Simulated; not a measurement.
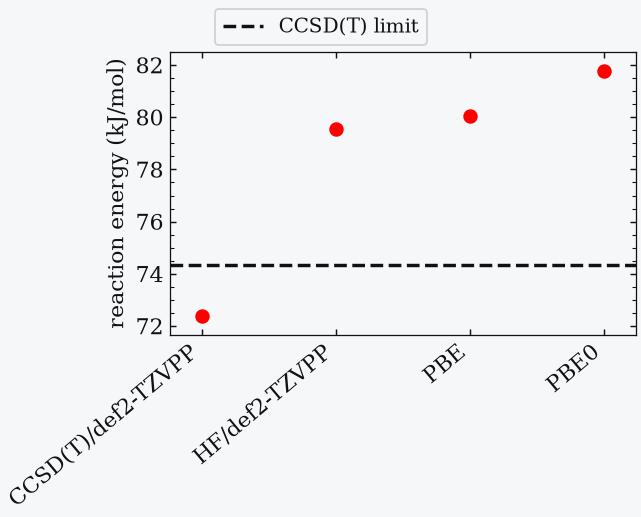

Electronic reaction energy of CH₃Cl₂InS (C[S][In]([Cl])[Cl]) + CH₅N (CN) → CH₄Cl₂InN (C[NH][In]([Cl])[Cl]) + CH₄S (CS) (SMILES in brackets) at several levels (functionals in def2-TZVPP unless a basis is named), isolated molecules at PBE0-D4 triple-zeta geometries, minima by their frequencies, no zero-point or thermal terms. The line is frozen-core CCSD(T) at the basis limit (MP2 extrapolated from triple and quadruple zeta, plus CCSD(T) less MP2 in a smaller set). The distance of CCSD(T)/def2-TZVPP to the limit includes basis error. Core potentials past Kr.

**Which level comes closest to the line (CCSD(T) limit), and which misses most?**

Closest CCSD(T)/def2-TZVPP (72.4 kJ/mol), against 74.3 kJ/mol; farthest PBE0 (81.8 kJ/mol).

**What do zero-point energy and temperature add?**

Zero-point change −9.1 kJ/mol; at 298.15 K and 1 bar the CCSD(T) limit plus thermal terms gives an enthalpy of reaction of 65.0 and a free energy of 65.4 kJ/mol (harmonic PBE0-D4 modes, ideal gas).

Known limits of this run: outer-core shells are correlated without core-valence functions, which makes the correlated values less sure; spin-orbit coupling is left out, and with In it can shift these values; one conformer of each flexible molecule.
